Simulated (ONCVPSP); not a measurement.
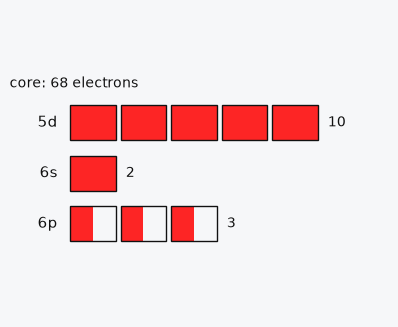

The valence shells of the reference configuration: a box for each of the 2l + 1 orbitals, shaded by the share of the shell that is filled, with the electron count at the right.

# Run report: Bi, pseudopotential generation

- system: bismuth (Bi, Z = 83), core [Xe] 4f14, reference valence 5d10 6s2 6p3, valence charge 15.
- method: ONCV potential, PBE, fully relativistic, made with ONCVPSP 4.0.1

## Outcome

- outcome: ended with an error
- hardware: 1 CPU thread, shared host

## What went wrong

The generator stopped with the message “ERROR pspot: first pseudo wave function has node, program will stop”. In words: the optimised pseudo-wave of the first projector has a node, so the radial equation cannot be inverted for a potential. It was at work on the s channel when it stopped.

## Input file
```
# ATOM AND REFERENCE CONFIGURATION
# atsym  z   nc   nv     iexc    psfile
  Bi 83.00   12    3        4      upf
#
#   n    l    f
    1    0    2.00
    2    0    2.00
    2    1    6.00
    3    0    2.00
    3    1    6.00
    3    2   10.00
    4    0    2.00
    4    1    6.00
    4    2   10.00
    4    3   14.00
    5    0    2.00
    5    1    6.00
    5    2   10.00
    6    0    2.00
    6    1    3.00
#
# PSEUDOPOTENTIAL AND OPTIMIZATION
# lmax
    2
#
#   l,   rc,      ep,       ncon, nbas, qcut
    0    1.65    0.00    4    8    4.70
    1    2.70    0.00    3    7    3.30
    2    1.90    0.00    5    9    9.30
#
# LOCAL POTENTIAL
# lloc, lpopt,  rc(5),   dvloc0
    4    5    1.10    2.00
#
# VANDERBILT-KLEINMAN-BYLANDER PROJECTORs
# l, nproj, debl
    0    2    3.90
    1    3    2.20
    2    3    2.30
#
# MODEL CORE CHARGE
# icmod, fcfact, rcfact
    3    2.00    1.25
#
# LOG DERIVATIVE ANALYSIS
# epsh1, epsh2, depsh
   -2.00    5.00    0.02
#
# OUTPUT GRID
# rlmax, drl
    6.00    0.01
#
# TEST CONFIGURATIONS
# ncnf
    4
# nvcnf
#   n    l    f
    3
    5    2   10.00
    6    0    2.00
    6    1    2.00
#
    3
    5    2   10.00
    6    0    2.00
    6    1    1.00
#
    3
    5    2   10.00
    6    0    2.00
    6    1    0.00
#
    3
    5    2   10.00
    6    0    1.00
    6    1    0.00
#
```

Launched with:
```bash
oncvpspr.x < Bi.dat > Bi.out
```

## Output (extracts)
```
ONCVPSP  (Optimized Norm-Conservinng Vanderbilt PSeudopotential)
relativistic version 4.0.1

#   n    l    f        energy (Ha)
    1    0    2.00    -3.3266370D+03
    2    0    2.00    -5.9714547D+02
    2    1    6.00    -4.8836619D+02    -5.7363201D+02
    3    0    2.00    -1.4411846D+02
    3    1    6.00    -1.1442375D+02    -1.3351562D+02
    3    2   10.00    -9.3048295D+01    -9.7094550D+01
    4    0    2.00    -3.3074277D+01
    4    1    6.00    -2.3762082D+01    -2.8466884D+01
    4    2   10.00    -1.5403751D+01    -1.6281602D+01
    4    3   14.00    -5.4956696D+00    -5.6974101D+00
    5    0    2.00    -5.7772052D+00
    5    1    6.00    -3.2760291D+00    -4.1816526D+00
    5    2   10.00    -9.4601086D-01    -1.0561170D+00
    6    0    2.00    -5.2904226D-01
    6    1    3.00    -1.4946851D-01    -2.2005606D-01

Reference configufation results
  iterations    22
  all-electron total energy (Ha)   -2.15814610D+04

Begin loop to  construct optimized pseudo wave functions
and semi-local pseudopoentials for all angular momenta

   Wellstate for l =  0  n =  8 kap= -1
     eigenvalue =   3.3710
     asymptotic potential =   3.8710
     half-point radius =  3.1482

Calculating optimized projector #   1

 for l=   0

    Fraction of norm inside rc  0.239211
    Optimizing pswf for qcut=   4.69 a_B^-1,  ecut=  11.02 Ha
    Residual kinetic energy error=  6.32D-04 Ha
 ERROR pspot:  first pseudo wave function has node,          program will stop
 ERROR pspot: try changing psp parameters for this l
```

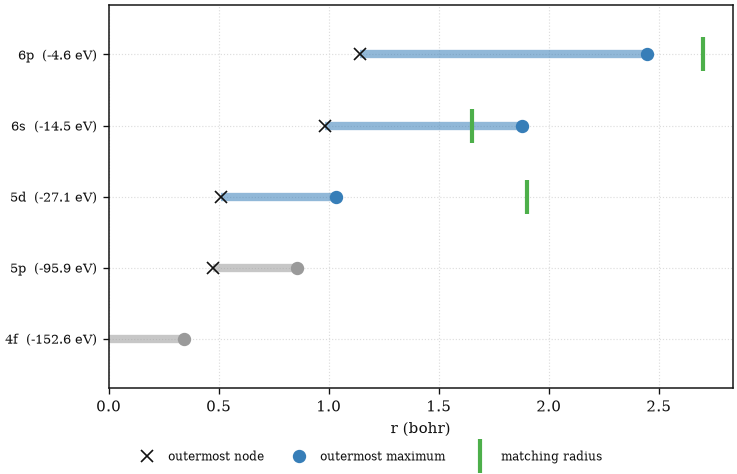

Outer shells of the all-electron reference atom: each bar runs from the outermost node (or the nucleus) to the outermost maximum of u(r); the tick is the radius chosen for the pseudo-wave. Shells without a tick have no pseudo-wave of their own. Levels, nodes and maxima are from ld1.x, scalar-relativistic.

- Radii against the shells: 5d: 1.90 bohr, outside the maximum; 6s: 1.65 bohr, between node and maximum; 6p: 2.70 bohr, outside the maximum.

Run time: the ONCVPSP run behind this lasted 0.25 s of wall time on one thread (processor not recorded).
